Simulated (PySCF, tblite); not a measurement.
**C₃H₄F₃NO₂, a complex of two parts: infrared bands, interaction energy, NMR shifts, core binding energies and electronic excitations**

What infrared bands, interaction energy, NMR shifts, core binding energies and electronic excitations should one expect for `O=C(O)C(F)(F)F` with `C=N`?

Programs: tblite 0.8.0 and PySCF 2.14.0. All values are calculated, for the isolated system unless a continuum is named. Atoms count from 0, parts from 1.

### Step 1. The system as given

13 atoms, charge 0, multiplicity 1; geometry: rigid parts in contact. Parts: 1 = atoms 0–7, `O=C(O)C(F)(F)F`, charge 0; 2 = atoms 8–12, `C=N`, charge 0.

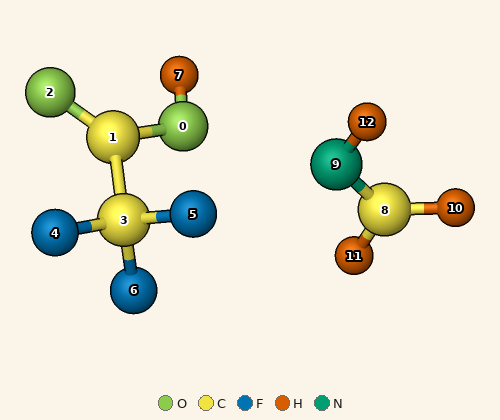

The starting geometry (oxygen green, carbon yellow, fluorine blue, hydrogen orange, nitrogen teal), atoms numbered.

### Step 2. Search for minima with GFN2-xTB

The job: settings as JSON, then the geometry in Å.

```
{"job": {"kind": "dock", "xc": "GFN2-xTB", "basis": "xTB"}, "charge": 0, "multiplicity": 1, "parts": [{"atoms": "0-7", "charge": 0, "multiplicity": 1}, {"atoms": "8-12", "charge": 0, "multiplicity": 1}]}
O      1.338420    -0.646435     0.252521
C      0.562975     0.368525    -0.067153
O      0.906882     1.473113    -0.347648
C     -0.928388    -0.086981    -0.029324
F     -1.751485     0.915027    -0.321518
F     -1.259311    -0.547867     1.180841
F     -1.150624    -1.069363    -0.908415
H      2.281531    -0.406019     0.240696
C      0.431230    -3.440998     2.005343
N      0.323336    -2.232459     2.299379
H      0.624095    -4.267030     2.698860
H      0.326187    -3.716699     0.962849
H      0.427972    -2.007967     3.288728
```

With the program's defaults for keys left out, this is: GFN2-xTB search for minima from random contacts, gas phase.

Started as:

```console
$ OMP_NUM_THREADS=1 python cluster_run.py task.json out
```

This one command runs all jobs of the session in turn.

Log:

```text
step      E/eV     max force
  0    -915.66319    0.368
  1    -915.66686    0.321
  2    -915.67008    0.257
  3    -915.67367    0.212
  4    -915.68039    0.216
  5    -915.68265    0.231
  6    -915.68732    0.190
  7    -915.69063    0.164
  8    -915.69414    0.133
  9    -915.69790    0.170
 10    -915.70289    0.186
 11    -915.70971    0.202
 12    -915.71694    0.170
 13    -915.72197    0.159
 14    -915.72565    0.215
 15    -915.73023    0.239
 16    -915.73539    0.214
 17    -915.74105    0.195
 18    -915.74696    0.225
 19    -915.75155    0.263
 20    -915.75525    0.257
 21    -915.75988    0.177
 22    -915.76598    0.323
 23    -915.77026    0.317
 24    -915.77534    0.488
 25    -915.77802    0.202
 26    -915.78025    0.129
 27    -915.78068    0.068
 28    -915.78099    0.056
 29    -915.78140    0.077
 30    -915.78193    0.083
 31    -915.78255    0.095
 32    -915.78332    0.084
 33    -915.78432    0.080
 34    -915.78535    0.143
 35    -915.78659    0.135
 36    -915.78792    0.141
 37    -915.79021    0.125
 38    -915.79179    0.120
 39    -915.79254    0.350
 40    -915.79504    0.209
 41    -915.79655    0.158
 42    -915.79811    0.270
 43    -915.79987    0.083
 44    -915.80153    0.060
 45    -915.80470    0.166
 46    -915.80638    0.163
 47    -915.80864    0.160
 48    -915.81131    0.268
 49    -915.81676    0.206
 50    -915.82196    0.206
 51    -915.82639    0.265
 52    -915.82788    0.315
 53    -915.83282    0.408
 54    -915.83684    0.184
 55    -915.83896    0.147
 56    -915.83956    0.091
 57    -915.84001    0.096
 58    -915.84054    0.126
 59    -915.84145    0.146
 60    -915.84252    0.163
 61    -915.84408    0.133
 62    -915.84601    0.153
 63    -915.84851    0.137
 64    -915.85205    0.206
 65    -915.85667    0.255
 66    -915.86271    0.279
 67    -915.86924    0.207
 68    -915.87159    0.199
 69    -915.87327    0.382
 70    -915.87599    0.122
 71    -915.87730    0.121
 72    -915.87867    0.104
 73    -915.87927    0.094
 74    -915.87993    0.097
 75    -915.88044    0.089
 76    -915.88093    0.105
 77    -915.88143    0.107
 78    -915.88221    0.126
 79    -915.88348    0.141
 80    -915.88561    0.192
 81    -915.88892    0.248
 82    -915.89374    0.255
 83    -915.90021    0.185
 84    -915.90575    0.330
 85    -915.89815    1.108
 86    -915.90775    0.505
 87    -915.90045    0.553
 88    -915.91221    0.089
 89    -915.91302    0.083
 90    -915.91355    0.132
 91    -915.91455    0.130
 92    -915.91547    0.100
 93    -915.91682    0.100
 94    -915.91927    0.161
 95    -915.92257    0.226
 96    -915.92636    0.277
 97    -915.92521    0.955
 98    -915.93287    0.205
 99    -915.93648    0.243
100    -915.94099    0.289
101    -915.94656    0.942
102    -915.95454    0.335
103    -915.96572    0.250
104    -915.98213    0.426
105    -915.99693    0.797
106    -916.01694    0.365
107    -916.03257    0.547
108    -916.05007    0.649
109    -916.06567    0.514
110    -916.07857    0.308
111    -916.07653    1.223
112    -916.09182    0.705
113    -916.10160    0.327
114    -916.11398    0.441
115    -916.12291    1.329
116    -916.14258    0.374
117    -916.15179    0.257
118    -916.16085    0.283
119    -916.16777    0.389
120    -916.17706    0.339
121    -916.18409    0.199
122    -916.18794    0.177
123    -916.19238    0.162
124    -916.19650    0.213
125    -916.20129    0.260
126    -916.20798    0.290
127    -916.21709    0.352
128    -916.22152    0.285
129    -916.22571    0.263
130    -916.22759    0.145
131    -916.22995    0.175
132    -916.23195    0.081
133    -916.23291    0.084
134    -916.23376    0.074
135    -916.23427    0.062
136    -916.23493    0.089
137    -916.23563    0.081
138    -916.23628    0.100
139    -916.23697    0.070
140    -916.23776    0.068
141    -916.23847    0.089
142    -916.23903    0.090
143    -916.23952    0.081
144    -916.24001    0.072
145    -916.24049    0.090
146    -916.24099    0.085
147    -916.24166    0.086
148    -916.24260    0.100
149    -916.24379    0.122
150    -916.24534    0.142
151    -916.24754    0.148
152    -916.25055    0.140
153    -916.25401    0.145
154    -916.25719    0.153
155    -916.24679    0.585
156    -916.25977    0.162
157    -916.26052    0.120
158    -916.26155    0.102
159    -916.26234    0.098
160    -916.26289    0.071
161    -916.26327    0.063
162    -916.26345    0.042
163    -916.26375    0.052
164    -916.26424    0.080
165    -916.26482    0.090
166    -916.26550    0.100
167    -916.26614    0.082
168    -916.26667    0.153
169    -916.26742    0.062
170    -916.26838    0.058
171    -916.26965    0.084
172    -916.27060    0.088
173    -916.27193    0.105
174    -916.27293    0.106
175    -916.27390    0.082
176    -916.27463    0.074
177    -916.27515    0.053
178    -916.27543    0.051
179    -916.27567    0.044
180    -916.27587    0.030
181    -916.27601    0.036
182    -916.27616    0.039
183    -916.27632    0.038
184    -916.27661    0.044
185    -916.27717    0.060
186    -916.27845    0.103
187    -916.28043    0.195
188    -916.28283    0.165
189    -916.28602    0.318
190    -916.28667    0.339
191    -916.29001    0.189
192    -916.29099    0.161
193    -916.29196    0.202
194    -916.29271    0.097
195    -916.29321    0.076
196    -916.29339    0.058
197    -916.29374    0.057
198    -916.29403    0.060
199    -916.29422    0.049
200    -916.29437    0.029
201    -916.29437    0.029
202    -916.29510    0.294
203    -916.29613    0.039
204    -916.29704    0.058
205    -916.29334    0.428
206    -916.29764    0.024
207    -916.29739    0.171
208    -916.29826    0.093
209    -916.29561    0.402
210    -916.29887    0.068
211    -916.29916    0.073
212    -916.29954    0.199
213    -916.30006    0.081
214    -916.30022    0.107
215    -916.30086    0.040
216    -916.30093    0.117
217    -916.30090    0.129
218    -916.30042    0.236
219    -916.30132    0.047
220    -916.30134    0.104
221    -916.30146    0.023
222    -916.30148    0.047
223    -916.30155    0.018
224    -916.30156    0.026
225    -916.30159    0.008

distinct minima (kcal/mol above the lowest): 0.00 1.29 6.12
binding energy -14.388 kcal/mol
```

Along the way:

```
step  energy from step 0 (eV)  largest force (eV/Å)
   0                   0.0000                0.3675
   9                  -0.0347                0.1699
  18                  -0.0838                0.2247
  27                  -0.1175                0.0686
  36                  -0.1247                0.1415
  45                  -0.1415                0.1664
  54                  -0.1737                0.1843
  63                  -0.1853                0.1376
  72                  -0.2155                0.1039
  81                  -0.2257                0.2481
  90                  -0.2504                0.1318
  99                  -0.2733                0.2427
 108                  -0.3869                0.6488
 117                  -0.4886                0.2567
 126                  -0.5448                0.2901
 135                  -0.5711                0.0625
 144                  -0.5768                0.0719
 153                  -0.5908                0.1446
 162                  -0.6003                0.0418
 171                  -0.6065                0.0842
 180                  -0.6127                0.0301
 189                  -0.6228                0.3187
 198                  -0.6308                0.0601
 207                  -0.6342                0.1708
 216                  -0.6377                0.1166
 225                  -0.6384                0.0073
```

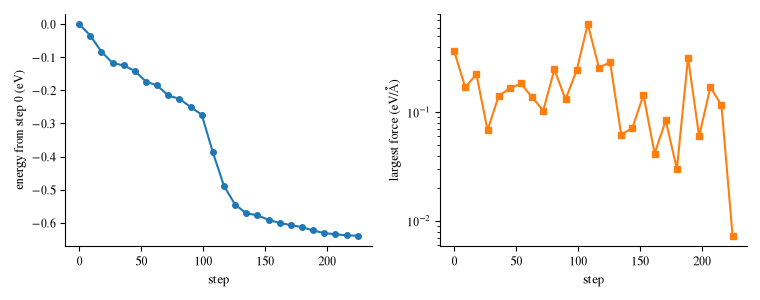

Energy and largest force along the relaxation.

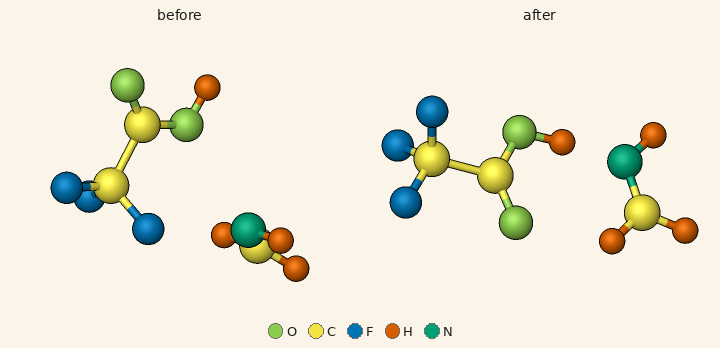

The geometry before (left) and after (right).

Distances of close pairs at the start and the end, largest changes first:

| bond | before (Å) | after (Å) | change (Å) |
| --- | --- | --- | --- |
| O0–H7 | 0.973 | 1.048 | +0.075 |
| O0–C1 | 1.317 | 1.293 | -0.024 |
| C3–F4 | 1.329 | 1.340 | +0.010 |
| C1–O2 | 1.190 | 1.199 | +0.009 |
| C8–H10 | 1.096 | 1.090 | -0.006 |
| C8–N9 | 1.248 | 1.254 | +0.006 |
| C3–F5 | 1.337 | 1.333 | -0.004 |
| C3–F6 | 1.337 | 1.340 | +0.003 |

Contacts between the parts in the structure taken on (a selection, picked against the atoms' radii; other short pairs can be missing):

| atoms | distance (Å) | kind (by distance and angle) | angle (°) |
| --- | --- | --- | --- |
| H7···N9 | 1.55 | hydrogen bond | 176 |
| H11···O2 | 2.37 | weak hydrogen bond | 130 |

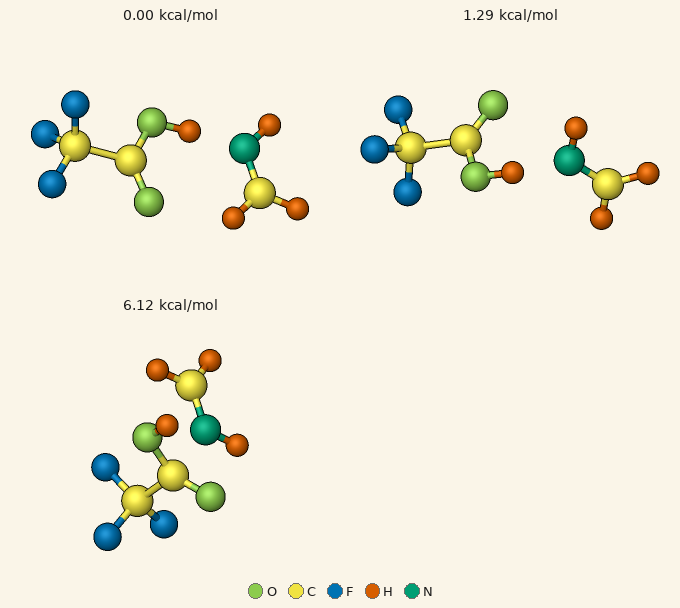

The minima found from 4 starts, with xTB energies counted from the lowest.

### Step 3. Infrared spectrum: GFN2-xTB

The job: settings as JSON, then the geometry in Å.

```
{"job": {"kind": "ir", "xc": "GFN2-xTB", "basis": "xTB"}, "charge": 0, "multiplicity": 1, "parts": [{"atoms": "0-7", "charge": 0, "multiplicity": 1}, {"atoms": "8-12", "charge": 0, "multiplicity": 1}]}
O      0.732819    -0.823081     0.043322
C     -0.494767    -0.585100     0.372938
O     -1.106430    -1.023662     1.306748
C     -1.152129     0.404029    -0.641383
F     -0.490915     1.568233    -0.683618
F     -2.417957     0.674734    -0.323769
F     -1.148476    -0.099337    -1.882852
H      1.199501    -1.484801     0.708434
C      1.060822    -2.892502     2.685836
N      1.787821    -2.471402     1.754816
H      1.376794    -3.584661     3.465874
H      0.035725    -2.541925     2.721930
H      2.749362    -2.803918     1.727416
```

Level: GFN2-xTB harmonic vibrations, gas phase.

Log:

```text
mode    cm-1     km/mol
  1      22.2      0.61
  2      46.1      2.26
  3      81.0      0.00
  4      90.2      1.72
  5     147.4      1.14
  6     207.0      0.53
  7     212.8     20.39
  8     255.4      5.87
  9     283.9     47.22
 10     390.6     24.92
 11     418.0    106.21
 12     454.6     16.68
 13     548.5     17.35
 14     641.3     42.26
 15     714.6     19.11
 16     765.3     37.72
 17     990.0     85.86
 18    1010.1      0.93
 19    1031.7     11.44
 20    1074.9    187.78
 21    1087.9    307.41
 22    1103.4    238.52
 23    1136.5    263.73
 24    1258.6    135.61
 25    1290.9     76.92
 26    1334.2     87.64
 27    1419.0      1.61
 28    1732.9    127.62
 29    1797.9    604.66
 30    2100.6   3145.21
 31    2959.8     54.24
 32    3050.0      1.98
 33    3342.9      2.40
```

The strongest bands and the atoms that carry them:

| cm⁻¹ | km/mol | atoms |
| --- | --- | --- |
| 1075 | 187.8 | C3 58 %, F6 10 % |
| 1088 | 307.4 | H11 38 %, H12 33 %, C3 12 % |
| 1103 | 238.5 | C3 74 % |
| 1136 | 263.7 | C3 66 %, F5 17 % |
| 1798 | 604.7 | C1 54 %, O2 29 % |
| 2101 | 3145.2 | H7 85 % |

Strongest bands of the parts alone (cm⁻¹, km/mol): part 1: 1082 (325), 1128 (422), 1848 (498); part 2: 1308 (59), 1749 (70), 2871 (128).

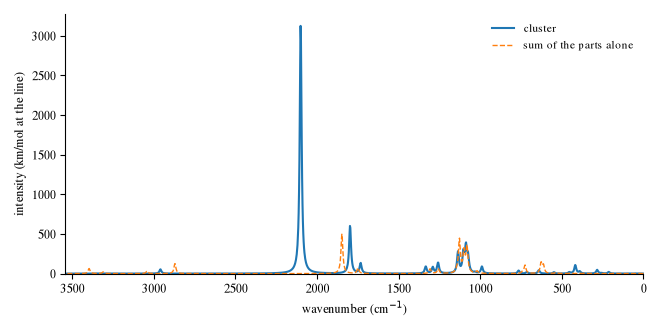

Infrared spectrum, unscaled, lines 14 cm⁻¹ wide, with the parts alone dashed.

On forming the cluster at 298.15 K and 1 atm (harmonic, kcal/mol): zero-point energy +0.48, all enthalpy terms beyond the electronic energy +0.43, −TΔS +10.60.

### Step 4. Interaction energy: PBE0-D3(BJ)/def2-SVPD

Settings changed since step 3:

```diff
@@ -1,2 +1,2 @@
-{"job": {"kind": "ir", "xc": "GFN2-xTB", "basis": "xTB"}, "charge": 0, "multiplicity": 1, "parts": [{"atoms": "0-7", "charge": 0, "multiplicity": 1}, {"atoms": "8-12", "charge": 0, "multiplicity": 1}]}
+{"job": {"kind": "inter", "xc": "PBE0", "basis": "def2-SVPD", "disp": "d3bj", "pairs": false}, "charge": 0, "multiplicity": 1, "parts": [{"atoms": "0-7", "charge": 0, "multiplicity": 1}, {"atoms": "8-12", "charge": 0, "multiplicity": 1}]}
 O      0.732819    -0.823081     0.043322
```

With the program's defaults for keys left out, this is: PBE0-D3(BJ)/def2-SVPD interaction energy, counterpoise and uncorrected, gas phase.

Log:

```text
part 1, own basis, geometry of the cluster
coarse grid: 8224 points
cycle   1  E = -525.5715745847  dE =  1.362e+00  |g| = 1.183e+00  |ddm| = 3.435e+00
cycle   2  E = -524.9446667660  dE =  6.269e-01  |g| = 2.226e+00  |ddm| = 2.822e+00
cycle   3  E = -525.8104115231  dE = -8.657e-01  |g| = 3.408e-01  |ddm| = 2.028e+00
cycle   4  E = -525.8298380849  dE = -1.943e-02  |g| = 1.249e-01  |ddm| = 3.833e-01
cycle   5  E = -525.8326388993  dE = -2.801e-03  |g| = 1.727e-02  |ddm| = 1.146e-01
cycle   6  E = -525.8326966802  dE = -5.778e-05  |g| = 5.225e-03  |ddm| = 2.391e-02
cycle   7  E = -525.8327017116  dE = -5.031e-06  |g| = 1.489e-03  |ddm| = 5.773e-03
final grid: 85016 points
cycle   8  E = -525.9126649135  dE = -1.891e-05  |g| = 1.111e-02  |ddm| = 6.017e-02
cycle   9  E = -525.9126198949  dE =  4.502e-05  |g| = 1.928e-02  |ddm| = 2.486e-02
cycle  10  E = -525.9126857174  dE = -6.582e-05  |g| = 2.397e-03  |ddm| = 1.620e-02
cycle  11  E = -525.9126867917  dE = -1.074e-06  |g| = 2.128e-04  |ddm| = 2.042e-03
cycle  12  E = -525.9126867994  dE = -7.662e-09  |g| = 6.371e-05  |ddm| = 2.785e-04
cycle  13  E = -525.9126868003  dE = -9.021e-10  |g| = 1.474e-05  |ddm| = 8.138e-05
converged SCF energy = -525.9126868003

part 2, own basis, geometry of the cluster
coarse grid: 4008 points
cycle   1  E = -94.4167789570  dE =  8.769e-02  |g| = 2.940e-01  |ddm| = 2.829e+00
cycle   2  E = -94.3799922655  dE =  3.679e-02  |g| = 5.033e-01  |ddm| = 1.531e+00
cycle   3  E = -94.4380812996  dE = -5.809e-02  |g| = 5.145e-02  |ddm| = 9.526e-01
cycle   4  E = -94.4386941437  dE = -6.128e-04  |g| = 1.708e-02  |ddm| = 6.928e-02
cycle   5  E = -94.4387649070  dE = -7.076e-05  |g| = 2.261e-03  |ddm| = 1.742e-02
cycle   6  E = -94.4387660748  dE = -1.168e-06  |g| = 3.734e-04  |ddm| = 2.746e-03
final grid: 38320 points
cycle   7  E = -94.4481839408  dE = -7.841e-06  |g| = 4.600e-03  |ddm| = 2.822e-02
cycle   8  E = -94.4481816158  dE =  2.325e-06  |g| = 5.712e-03  |ddm| = 2.008e-02
cycle   9  E = -94.4481889177  dE = -7.302e-06  |g| = 1.233e-03  |ddm| = 1.154e-02
cycle  10  E = -94.4481892761  dE = -3.583e-07  |g| = 1.162e-04  |ddm| = 1.343e-03
cycle  11  E = -94.4481892791  dE = -2.977e-09  |g| = 1.750e-05  |ddm| = 1.333e-04
cycle  12  E = -94.4481892791  dE = -6.608e-11  |g| = 2.752e-06  |ddm| = 2.440e-05
converged SCF energy = -94.4481892791

part 1, own basis, relaxed alone
coarse grid: 8224 points
cycle   1  E = -525.5798486050  dE =  1.398e+00  |g| = 1.185e+00  |ddm| = 3.458e+00
cycle   2  E = -524.9708292095  dE =  6.090e-01  |g| = 2.211e+00  |ddm| = 2.767e+00
cycle   3  E = -525.8195792252  dE = -8.488e-01  |g| = 3.244e-01  |ddm| = 1.980e+00
cycle   4  E = -525.8368766725  dE = -1.730e-02  |g| = 1.237e-01  |ddm| = 3.661e-01
cycle   5  E = -525.8396351628  dE = -2.758e-03  |g| = 1.608e-02  |ddm| = 1.117e-01
cycle   6  E = -525.8396852474  dE = -5.008e-05  |g| = 4.845e-03  |ddm| = 2.215e-02
cycle   7  E = -525.8396896904  dE = -4.443e-06  |g| = 1.372e-03  |ddm| = 5.515e-03
final grid: 85016 points
cycle   8  E = -525.9188095258  dE = -1.726e-05  |g| = 1.079e-02  |ddm| = 5.875e-02
cycle   9  E = -525.9187656143  dE =  4.391e-05  |g| = 1.893e-02  |ddm| = 2.450e-02
cycle  10  E = -525.9188294138  dE = -6.380e-05  |g| = 2.245e-03  |ddm| = 1.575e-02
cycle  11  E = -525.9188303555  dE = -9.418e-07  |g| = 1.978e-04  |ddm| = 1.912e-03
cycle  12  E = -525.9188303621  dE = -6.547e-09  |g| = 6.143e-05  |ddm| = 2.510e-04
cycle  13  E = -525.9188303629  dE = -7.926e-10  |g| = 1.669e-05  |ddm| = 8.149e-05
converged SCF energy = -525.9188303629

part 2, own basis, relaxed alone
coarse grid: 4008 points
cycle   1  E = -94.4170403482  dE =  9.416e-02  |g| = 2.932e-01  |ddm| = 2.808e+00
cycle   2  E = -94.3813714061  dE =  3.567e-02  |g| = 4.983e-01  |ddm| = 1.503e+00
cycle   3  E = -94.4382311931  dE = -5.686e-02  |g| = 5.117e-02  |ddm| = 9.331e-01
cycle   4  E = -94.4388370219  dE = -6.058e-04  |g| = 1.688e-02  |ddm| = 6.894e-02
cycle   5  E = -94.4389059712  dE = -6.895e-05  |g| = 2.251e-03  |ddm| = 1.728e-02
cycle   6  E = -94.4389071357  dE = -1.164e-06  |g| = 3.660e-04  |ddm| = 2.712e-03
final grid: 38320 points
cycle   7  E = -94.4483979222  dE = -7.851e-06  |g| = 4.623e-03  |ddm| = 2.120e-02
cycle   8  E = -94.4483955479  dE =  2.374e-06  |g| = 5.749e-03  |ddm| = 2.099e-02
cycle   9  E = -94.4484029568  dE = -7.409e-06  |g| = 1.219e-03  |ddm| = 1.141e-02
cycle  10  E = -94.4484033071  dE = -3.503e-07  |g| = 1.078e-04  |ddm| = 1.315e-03
cycle  11  E = -94.4484033096  dE = -2.526e-09  |g| = 1.683e-05  |ddm| = 1.220e-04
cycle  12  E = -94.4484033097  dE = -6.467e-11  |g| = 2.703e-06  |ddm| = 2.824e-05
converged SCF energy = -94.4484033097

cluster
final grid: 123336 points
cycle   1  E = -620.3922161586  dE = -3.900e-02  |g| = 9.323e-02  |ddm| = 2.608e+00
cycle   2  E = -620.3897081705  dE =  2.508e-03  |g| = 1.484e-01  |ddm| = 2.800e-01
cycle   3  E = -620.3945494048  dE = -4.841e-03  |g| = 1.950e-02  |ddm| = 1.313e-01
cycle   4  E = -620.3946257758  dE = -7.637e-05  |g| = 5.798e-03  |ddm| = 3.141e-02
cycle   5  E = -620.3946297691  dE = -3.993e-06  |g| = 4.769e-03  |ddm| = 1.014e-02
cycle   6  E = -620.3946339142  dE = -4.145e-06  |g| = 1.002e-03  |ddm| = 5.625e-03
cycle   7  E = -620.3946341386  dE = -2.245e-07  |g| = 1.833e-04  |ddm| = 1.223e-03
cycle   8  E = -620.3946341453  dE = -6.628e-09  |g| = 6.352e-05  |ddm| = 2.634e-04
cycle   9  E = -620.3946341459  dE = -6.303e-10  |g| = 2.457e-05  |ddm| = 8.845e-05
converged SCF energy = -620.3946341459

part 1 in the basis of the cluster
final grid: 123336 points
cycle   1  E = -525.9134791438  dE = -7.957e-04  |g| = 1.651e-03  |ddm| = 1.190e+00
cycle   2  E = -525.9134799501  dE = -8.063e-07  |g| = 9.879e-04  |ddm| = 4.852e-02
cycle   3  E = -525.9134799430  dE =  7.099e-09  |g| = 1.020e-03  |ddm| = 2.970e-03
cycle   4  E = -525.9134801312  dE = -1.882e-07  |g| = 1.833e-04  |ddm| = 1.011e-03
cycle   5  E = -525.9134801375  dE = -6.302e-09  |g| = 4.696e-05  |ddm| = 2.247e-04
cycle   6  E = -525.9134801379  dE = -3.638e-10  |g| = 7.056e-06  |ddm| = 4.409e-05
converged SCF energy = -525.9134801379

part 2 in the basis of the cluster
final grid: 123336 points
cycle   1  E = -94.4497688472  dE = -1.583e-03  |g| = 3.681e-03  |ddm| = 2.175e+00
cycle   2  E = -94.4497756784  dE = -6.831e-06  |g| = 2.303e-03  |ddm| = 1.180e-01
cycle   3  E = -94.4497758961  dE = -2.177e-07  |g| = 2.139e-03  |ddm| = 5.853e-03
cycle   4  E = -94.4497769178  dE = -1.022e-06  |g| = 2.170e-04  |ddm| = 3.886e-03
cycle   5  E = -94.4497769300  dE = -1.220e-08  |g| = 3.512e-05  |ddm| = 3.430e-04
cycle   6  E = -94.4497769303  dE = -3.301e-10  |g| = 7.035e-06  |ddm| = 6.951e-05
converged SCF energy = -94.4497769303

Interaction energy (kcal/mol)
  counterpoise      -21.068
  uncorrected       -22.567
  dispersion part    -1.379
  deformation         3.997
  binding           -17.072

Decomposition of the uncorrected value (kcal/mol)
  electrostatic     -30.920
  Pauli              35.724
  orbital           -25.991
  dispersion         -1.379

Charge of each part in the cluster: -0.089 0.089
```

Run time: 43 s. Hardware: 1 thread of Intel Xeon 6975P-C, shared host; peak memory 0.61 GiB.

Contacts at this geometry (a selection, picked against the atoms' radii; other short pairs can be missing):

```
   atoms  distance (Å)  kind (by distance and angle)  angle (°)
 H7···N9          1.55                 hydrogen bond        176
H11···O2          2.37            weak hydrogen bond        130
```

The decomposition goes in steps from the parts' own densities: electrostatics between them unchanged, then the rise on making their orbitals orthogonal (called Pauli here; it holds the exchange-correlation between the parts too, so it can be small or negative at long range), then orbital relaxation, then the dispersion term. Charges of the parts share the cluster's density out in proportion to the parts' own densities.

The SCF energies in the log hold no dispersion term; the tabulated energies do.

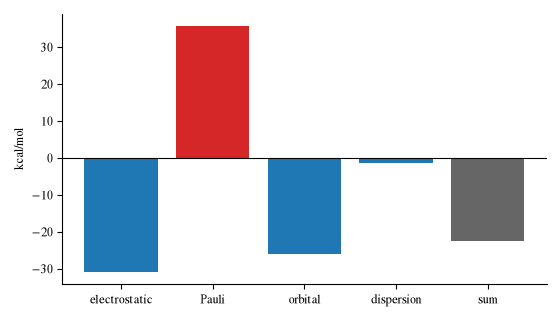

The terms of the uncorrected interaction energy.

The parts:

| part | SMILES | deformation (kcal/mol) | HOMO alone (eV) | charge in the cluster (e) |
| --- | --- | --- | --- | --- |
| 1 | O=C(O)C(F)(F)F | 3.86 | -9.39 | -0.089 |
| 2 | C=N | 0.13 | -7.60 | 0.089 |

(Continued in part 2 of 3.)
